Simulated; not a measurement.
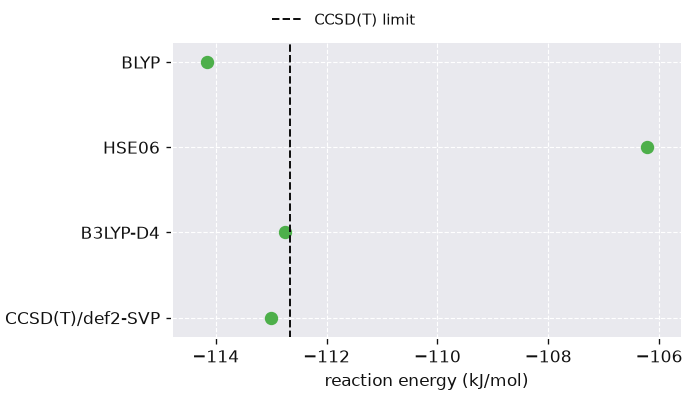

Electronic reaction energy of C₄H₁₀Si ([SiH3]C1CCC1) + SnH₄O ([OH][SnH3]) → SnSiH₆O ([SiH3][O][SnH3]) + C₄H₈ (C1CCC1) (SMILES in brackets) at several levels (functionals in def2-TZVPP unless a basis is named), isolated molecules at PBE0-D4 triple-zeta geometries, minima by their frequencies, no zero-point or thermal terms. The line is frozen-core CCSD(T) at the basis limit (MP2 extrapolated from triple and quadruple zeta, plus CCSD(T) less MP2 in a smaller set). No dispersion term is added to BLYP and HSE06. The distance of CCSD(T)/def2-SVP to the limit includes basis error. Core potentials past Kr.

Question: What do zero-point energy and temperature add?

Answer: Zero-point change 4.0 kJ/mol; at 298.15 K and 1 bar the CCSD(T) limit plus thermal terms gives an enthalpy of reaction of −108.9 and a free energy of −113.1 kJ/mol (harmonic PBE0-D4 modes, ideal gas).

Question: Give the values.

Answer:
```
           level  kJ/mol  less CCSD(T) limit
            BLYP  −114.2                −1.5
           HSE06  −106.2                 6.4
        B3LYP-D4  −112.8                −0.1
CCSD(T)/def2-SVP  −113.0                −0.3
   CCSD(T) limit  −112.7                 0.0
```

Caveats: outer-core shells are correlated without core-valence functions, which makes the correlated values less sure; spin-orbit coupling is left out, and with Sn it can shift these values; one conformer of each flexible molecule.
